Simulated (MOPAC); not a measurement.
Run report: CH4FOSi, geometry relaxation (part 1 of 2)

- system: CH4FOSi, multiplicity 2
- method: MNDO, unrestricted (MOPAC 23.2.5)

The atoms were displaced at random from an optimised geometry.

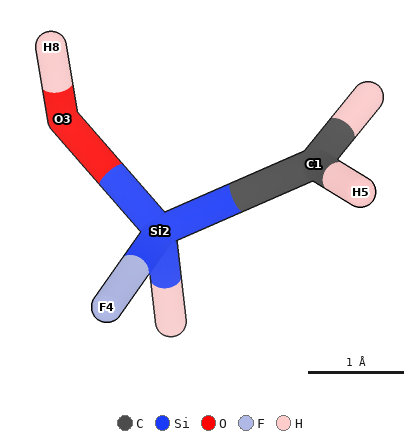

The starting structure (stick view, seen at a tilt; atoms are numbered from 1 in the order of the input).

## Input file (ch4fosi.mop)
```
PRECISE DOUBLET GNORM=0.01 EF BONDS CYCLES=300 UHF DISP MNDO THREADS=1 AUX(PRECISION=6)
optimise of CH4FOSi

C     -1.128405     0.501846     0.216952
Si     0.382888    -0.289582    -0.491189
O      1.344399    -0.874876     0.686022
F      1.112410     0.862392    -1.334498
H     -1.478182     1.494501    -0.102992
H     -1.768798    -0.002617     0.939053
H      0.100409    -1.397721    -1.410339
H      1.562506    -0.314493     1.430814
```

Hardware: 1 thread of Intel Xeon (Granite Rapids), 16 GiB of memory available, shared host.

Run as:
```bash
mopac ch4fosi.mop
```

## Log
```
MOPAC v23.2.5
MNDO CALCULATION RESULTS

 *  MNDO       - The MNDO Hamiltonian to be used
 *  DOUBLET    - SPIN STATE DEFINED AS A DOUBLET
 *  UHF        - UNRESTRICTED HARTREE-FOCK CALCULATION
 *  PRECISE    - TIGHTER CRITERIA TO BE USED
 *  EF         - USE EF ROUTINE FOR MINIMUM SEARCH
 *  THREADS=1  - MULTI-THREADING NOT USED
 *  CYCLES=    - DO A MAXIMUM OF 300 STEPS
 *  GNORM      - EXIT WHEN GRADIENT NORM DROPS BELOW 0.010
 *  AUX        - OUTPUT AUXILIARY INFORMATION
 *  DISP       - PRINT DISPERSION AND HYDROGEN BOND ENERGIES
 *  BONDS      - FINAL BOND-ORDER MATRIX TO BE PRINTED
PRECISE DOUBLET GNORM=0.01 EF BONDS CYCLES=300 UHF DISP MNDO THREADS=1 AUX(PRECISION=6)
 optimise of CH4FOSi

   ATOM   CHEMICAL          X               Y               Z
  NUMBER   SYMBOL      (ANGSTROMS)     (ANGSTROMS)     (ANGSTROMS)

     1       C         -1.12840500  *   0.50184600  *   0.21695200  *
     2      Si          0.38288800  *  -0.28958200  *  -0.49118900  *
     3       O          1.34439900  *  -0.87487600  *   0.68602200  *
     4       F          1.11241000  *   0.86239200  *  -1.33449800  *
     5       H         -1.47818200  *   1.49450100  *  -0.10299200  *
     6       H         -1.76879800  *  -0.00261700  *   0.93905300  *
     7       H          0.10040900  *  -1.39772100  *  -1.41033900  *
     8       H          1.56250600  *  -0.31449300  *   1.43081400  *

          CARTESIAN COORDINATES

    NO.       ATOM           X           Y           Z

     1         C         -1.1284      0.5018      0.2170
     2        Si          0.3829     -0.2896     -0.4912
     3         O          1.3444     -0.8749      0.6860
     4         F          1.1124      0.8624     -1.3345
     5         H         -1.4782      1.4945     -0.1030
     6         H         -1.7688     -0.0026      0.9391
     7         H          0.1004     -1.3977     -1.4103
     8         H          1.5625     -0.3145      1.4308

           Empirical Formula: C H4 O Si F  =     8 atoms

      MOLECULAR POINT GROUP   :   C1

 DOUBLET STATE CALCULATION

          UHF CALCULATION, NO. OF ALPHA ELECTRONS =   13
                           NO. OF BETA  ELECTRONS =   12

          Geometry optimization using EF

          DIAGONAL MATRIX USED AS START HESSIAN
```

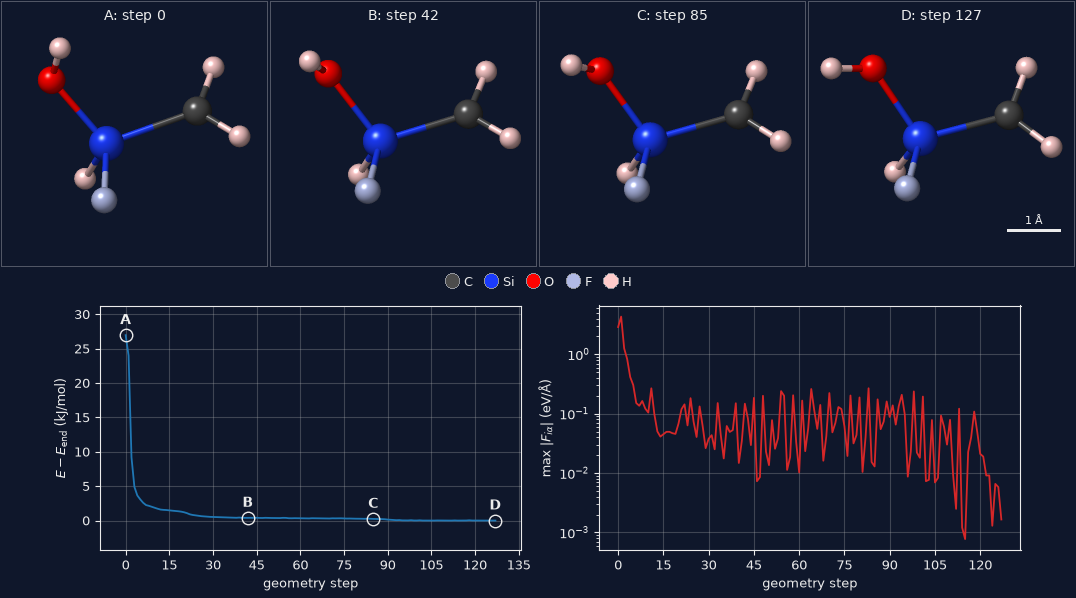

Frames of the relaxation (ball-and-stick view, seen on its broad side) above the curves, on which the letters mark them (steps are counted from 0).

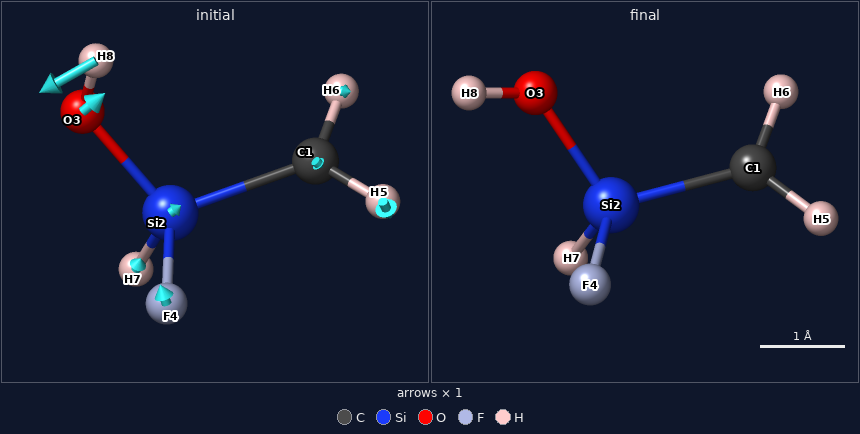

Before (left) and after (right) the relaxation, at one scale (ball-and-stick view, seen on its broad side). The teal arrows give the displacements, at true length. The atom that moves furthest after the best rigid fit is H8 (0.79 Å). Largest moves by element: H 0.79 Å, O 0.37 Å, F 0.27 Å, Si 0.16 Å, C 0.14 Å. Among the contacts that change: C1–Si2 1.847 → 1.762 Å, Si2–H7 1.467 → 1.385 Å, Si2–O3 1.629 → 1.657 Å, O3–H8 0.957 → 0.930 Å. Among the angles that change: O3–Si2–F4 111.7° → 103.7°, C1–Si2–F4 105.4° → 111.5°, Si2–O3–H8 119.1° → 125.0°. After 127 geometry steps the energy has fallen by 27.0 kJ/mol. Largest force component: 2.9 eV/Å at the start, 0.0017 eV/Å at the end. (Atoms are counted from 1 in the order of the input.)

```
 CYCLE:     1 TIME:   0.008 TIME LEFT:  2.00D  GRAD.:   109.921 HEAT: -153.3310
 CYCLE:     2 TIME:   0.000 TIME LEFT:  2.00D  GRAD.:   149.582 HEAT: -154.0420
 CYCLE:     3 TIME:   0.000 TIME LEFT:  2.00D  GRAD.:    65.327 HEAT: -157.5791
 CYCLE:     4 TIME:   0.000 TIME LEFT:  2.00D  GRAD.:    38.925 HEAT: -158.6048
 CYCLE:     5 TIME:   0.008 TIME LEFT:  2.00D  GRAD.:    20.381 HEAT: -158.9024
 CYCLE:     6 TIME:   0.000 TIME LEFT:  2.00D  GRAD.:    14.359 HEAT: -159.0386
 CYCLE:     7 TIME:   0.000 TIME LEFT:  2.00D  GRAD.:     6.963 HEAT: -159.1561
 CYCLE:     8 TIME:   0.000 TIME LEFT:  2.00D  GRAD.:     5.468 HEAT: -159.2378
 CYCLE:     9 TIME:   0.000 TIME LEFT:  2.00D  GRAD.:     7.130 HEAT: -159.2639
 CYCLE:    10 TIME:   0.000 TIME LEFT:  2.00D  GRAD.:     7.050 HEAT: -159.2959
[... 108 lines of further cycles ...]
 CYCLE:   119 TIME:   0.008 TIME LEFT:  2.00D  GRAD.:     5.696 HEAT: -159.7656
 CYCLE:   120 TIME:   0.000 TIME LEFT:  2.00D  GRAD.:     1.759 HEAT: -159.7733
 CYCLE:   121 TIME:   0.000 TIME LEFT:  2.00D  GRAD.:     0.951 HEAT: -159.7746
 CYCLE:   122 TIME:   0.000 TIME LEFT:  2.00D  GRAD.:     0.647 HEAT: -159.7753
 CYCLE:   123 TIME:   0.000 TIME LEFT:  2.00D  GRAD.:     0.296 HEAT: -159.7754
 CYCLE:   124 TIME:   0.000 TIME LEFT:  2.00D  GRAD.:     0.296 HEAT: -159.7753
 CYCLE:   125 TIME:   0.000 TIME LEFT:  2.00D  GRAD.:     0.061 HEAT: -159.7754
 CYCLE:   126 TIME:   0.000 TIME LEFT:  2.00D  GRAD.:     0.257 HEAT: -159.7754
 CYCLE:   127 TIME:   0.000 TIME LEFT:  2.00D  GRAD.:     0.200 HEAT: -159.7753
 CYCLE:   128 TIME:   0.008 TIME LEFT:  2.00D  GRAD.:     0.066 HEAT: -159.7754

 HEAT OF FORMATION IS ESSENTIALLY STATIONARY

 -------------------------------------------------------------------------------
 PRECISE DOUBLET GNORM=0.01 EF BONDS CYCLES=300 UHF DISP MNDO THREADS=1 AUX(PRECISION=6)
 optimise of CH4FOSi

     GEOMETRY OPTIMISED USING EIGENVECTOR FOLLOWING (EF).
     SCF FIELD WAS ACHIEVED

                              MNDO CALCULATION

          FINAL HEAT OF FORMATION =       -159.77536 KCAL/MOL =    -668.50010 KJ/MOL

          TOTAL ENERGY            =     -24836.11681 KCAL/MOL = ELECTRONIC ENERGY + CORE-CORE REPULSION
          ENERGY OF ATOMS         =      24676.34145 KCAL/MOL
                              SUM =       -159.77536 KCAL/MOL
          DISPERSION ENERGY       =          0.00000 KCAL/MOL
                              SUM =       -159.77536 KCAL/MOL = FINAL HEAT OF FORMATION

          TOTAL ENERGY            =      -1076.99596 EV
          ELECTRONIC ENERGY       =      -2565.96219 EV
          CORE-CORE REPULSION     =       1488.96623 EV
          COSMO AREA              =        106.44 SQUARE ANGSTROMS
          COSMO VOLUME            =         93.10 CUBIC ANGSTROMS

          GRADIENT NORM           =          0.06632          =       0.02345 PER ATOM
          IONIZATION POTENTIAL    =         10.387250 EV
          ALPHA SOMO LUMO (EV)    =        -10.387  2.194
          BETA  SOMO LUMO (EV)    =        -11.413  0.626
          NO. OF ALPHA ELECTRONS  =         13
          NO. OF BETA  ELECTRONS  =         12
          MOLECULAR WEIGHT        =         79.1259         POINT GROUP:  C1

          MOLECULAR DIMENSIONS (Angstroms)

            Atom       Atom       Distance
            H     8    H     5     4.51869
            H     6    F     4     3.39762
            H     5    H     7     2.19461

          SCF CALCULATIONS        =        159

          WALL-CLOCK TIME         =      0.156 SECONDS
          COMPUTATION TIME        =      0.141 SECONDS

   ATOM   CHEMICAL          X               Y               Z
  NUMBER   SYMBOL      (ANGSTROMS)     (ANGSTROMS)     (ANGSTROMS)

     1       C         -1.18438019  *   0.44680498  *   0.14582316  *
     2      Si          0.31072972  *  -0.24966511  *  -0.47510101  *
     3       O          1.26685708  *  -0.74077006  *   0.78626639  *
     4       F          1.20555808  *   0.84895459  *  -1.22307520  *
     5       H         -1.67006909  *   1.31406864  *  -0.28778404  *
     6       H         -1.72139189  *   0.04398153  *   0.99718335  *
     7       H          0.08976448  *  -1.30376771  *  -1.34641483  *
     8       H          2.19630123  *  -0.77128580  *   0.77102050  *

                             CARTESIAN COORDINATES

   1    C       -1.184380188     0.446804977     0.145823159
   2   Si        0.310729715    -0.249665113    -0.475101007
   3    O        1.266857079    -0.740770061     0.786266388
   4    F        1.205558080     0.848954590    -1.223075200
   5    H       -1.670069087     1.314068641    -0.287784041
   6    H       -1.721391888     0.043981531     0.997183350
   7    H        0.089764479    -1.303767705    -1.346414828
   8    H        2.196301233    -0.771285805     0.771020504

           Empirical Formula: C H4 O Si F  =     8 atoms

      MOLECULAR POINT GROUP   :   C1

          ALPHA EIGENVALUES
 -43.75082 -39.07278 -30.03936 -18.90828 -16.78299 -15.64454 -15.37217 -14.58610
 -14.39604 -13.14524 -12.75545 -11.65734 -10.38725   2.19358   2.61032   3.22618
   3.94951   4.35846   4.98664   6.93829

           BETA EIGENVALUES
 -43.73346 -39.05918 -28.32078 -18.85891 -16.75160 -15.61961 -15.33775 -14.45139
 -14.17085 -12.99642 -12.68424 -11.41287   0.62630   2.34959   2.99444   3.26888
   4.04373   4.67955   5.73520   6.94518

              NET ATOMIC CHARGES AND DIPOLE CONTRIBUTIONS

  ATOM NO.   TYPE          CHARGE      No. of ELECS.   s-Pop       p-Pop
    1          C          -0.431778        4.4318     1.33656     3.09522
    2         Si           1.653779        2.3462     0.89020     1.45603
    3          O          -0.669653        6.6697     1.78728     4.88237
    4          F          -0.525484        7.5255     1.86983     5.65565
    5          H           0.042296        0.9577     0.95770
    6          H           0.047777        0.9522     0.95222
    7          H          -0.330600        1.3306     1.33060
    8          H           0.213663        0.7863     0.78634
 DIPOLE           X         Y         Z       TOTAL
 POINT-CHG.    -0.816    -1.114    -0.419     1.443
 HYBRID         0.275     0.410     0.059     0.497
 SUM           -0.541    -0.704    -0.360     0.958

          ATOMIC ORBITAL ELECTRON POPULATIONS

     Atom    s        px        py        pz
    1  C   1.33656   1.10078   0.99743   0.99701
    2 Si   0.89020   0.52252   0.47484   0.45866
    3  O   1.78728   1.23678   1.92471   1.72088
    4  F   1.86983   1.88887   1.85279   1.91400
    5  H   0.95770
    6  H   0.95222
    7  H   1.33060
    8  H   0.78634

                    (SZ)    =    0.500000
                    (S**2)  =    0.761755

          ATOMIC ORBITAL SPIN POPULATIONS

    Atom   Total    s     px     py     pz
         Atomic
    1  C  1.1665  0.057  0.308  0.393  0.408
    2 Si -0.0594 -0.017 -0.025 -0.009 -0.008
    3  O  0.0033 -0.000  0.000  0.001  0.003
    4  F -0.0005 -0.000 -0.001  0.000  0.001
    5  H -0.0549 -0.055
    6  H -0.0551 -0.055
    7  H  0.0007  0.001
    8  H -0.0007 -0.001

          BONDING CONTRIBUTION OF EACH ALPHA M.O.

  0.3863  0.4127  0.7636  0.9422  0.4829  0.3654  0.2491  0.7511  0.6596  0.4488
  0.2577  0.3866  0.0373 -1.0472 -0.7655 -0.7325 -0.8287 -0.8492 -0.9917 -0.9285

          BONDING CONTRIBUTION OF EACH BETA  M.O.

  0.3839  0.4124  0.8234  0.9438  0.4739  0.3525  0.2128  0.4955  0.9413  0.4171
  0.2541  0.5290 -0.0999 -0.9306 -0.8553 -0.7316 -0.7647 -0.8965 -1.0292 -0.9319

            (VALENCIES)   BOND ORDERS

     1  C     (3.833)     6  H 1.000     5  H 0.999     2 Si 0.831     7  H 0.034     4  F 0.014     3  O 0.011

     2 Si     (3.161)     1  C 0.831     7  H 0.827     3  O 0.793     4  F 0.735     8  H 0.017

     3  O     (1.769)     8  H 0.952     2 Si 0.793     7  H 0.024     4  F 0.023     1  C 0.011

     4  F     (0.777)     2 Si 0.735     3  O 0.023     7  H 0.018     1  C 0.014

     5  H     (0.998)     1  C 0.999

     6  H     (0.998)     1  C 1.000

     7  H     (0.891)     2 Si 0.827     1  C 0.034     3  O 0.024     4  F 0.018

     8  H     (0.954)     3  O 0.952     2 Si 0.017

 *                    *
 * JOB ENDED NORMALLY *
 *                    *

 TOTAL JOB TIME:             0.16 SECONDS

 == MOPAC DONE ==
```

## Trajectory as extended XYZ (Å, eV, eV/Å), 26 of the 128 frames kept, from step=0 to step=127
```
8
Properties=species:S:1:pos:R:3:forces:R:3 step=0 energy=-6.64906
C    -1.1284    0.5018    0.2170    1.0309  -0.4520  -0.6573
Si    0.3829   -0.2896   -0.4912   -2.8818  -0.0606  -1.5899
O     1.3444   -0.8749    0.6860    0.9699   1.1087   1.7243
F     1.1124    0.8624   -1.3345    0.3893  -0.2328   0.3660
H    -1.4782    1.4945   -0.1030    0.1802  -0.6573   0.2841
H    -1.7688   -0.0026    0.9391    0.1551   0.2256  -0.1968
H     0.1004   -1.3977   -1.4103    0.2329   1.0884   0.9718
H     1.5625   -0.3145    1.4308   -0.0765  -1.0200  -0.9023
8
Properties=species:S:1:pos:R:3:forces:R:3 step=5 energy=-6.89656
C    -1.1032    0.4764    0.1997   -0.1676  -0.0028  -0.1055
Si    0.3233   -0.2884   -0.5133    0.1008   0.0113   0.2264
O     1.3583   -0.8300    0.6730   -0.2002   0.0742  -0.3047
F     1.1418    0.8399   -1.2984    0.1833   0.0156   0.0024
H    -1.4608    1.4662   -0.0761    0.0830  -0.0834   0.0164
H    -1.7506    0.0064    0.9312    0.0510  -0.0701   0.0302
H     0.0954   -1.3536   -1.3553   -0.1709  -0.0448  -0.0495
H     1.5769   -0.3390    1.4280    0.1206   0.1001   0.1842
8
Properties=species:S:1:pos:R:3:forces:R:3 step=10 energy=-6.90928
C    -1.1185    0.4611    0.1953    0.0112   0.0742   0.0769
Si    0.3186   -0.2798   -0.5158   -0.0479  -0.1046   0.0884
O     1.3501   -0.8101    0.6667   -0.0009  -0.0706  -0.0054
F     1.1702    0.8272   -1.2942    0.0680   0.0789  -0.0479
H    -1.4574    1.4617   -0.0558   -0.0563  -0.0607   0.0079
H    -1.7378   -0.0212    0.9464    0.0308   0.0195  -0.1043
H     0.0422   -1.3438   -1.3517   -0.0323   0.0063  -0.0191
H     1.6002   -0.3338    1.4241    0.0274   0.0569   0.0035
8
Properties=species:S:1:pos:R:3:forces:R:3 step=15 energy=-6.91317
C    -1.1158    0.4652    0.1978   -0.0113   0.0008  -0.0176
Si    0.3173   -0.2794   -0.5130    0.0222   0.0259  -0.0140
O     1.3482   -0.8137    0.6696   -0.0139  -0.0044   0.0241
F     1.1780    0.8243   -1.2922   -0.0003  -0.0120   0.0068
H    -1.4760    1.4567   -0.0505   -0.0184   0.0188   0.0019
H    -1.7413   -0.0434    0.9220   -0.0379  -0.0005   0.0252
H     0.0159   -1.3334   -1.3521    0.0146  -0.0169  -0.0128
H     1.6197   -0.3056    1.4002    0.0451  -0.0117  -0.0136
```
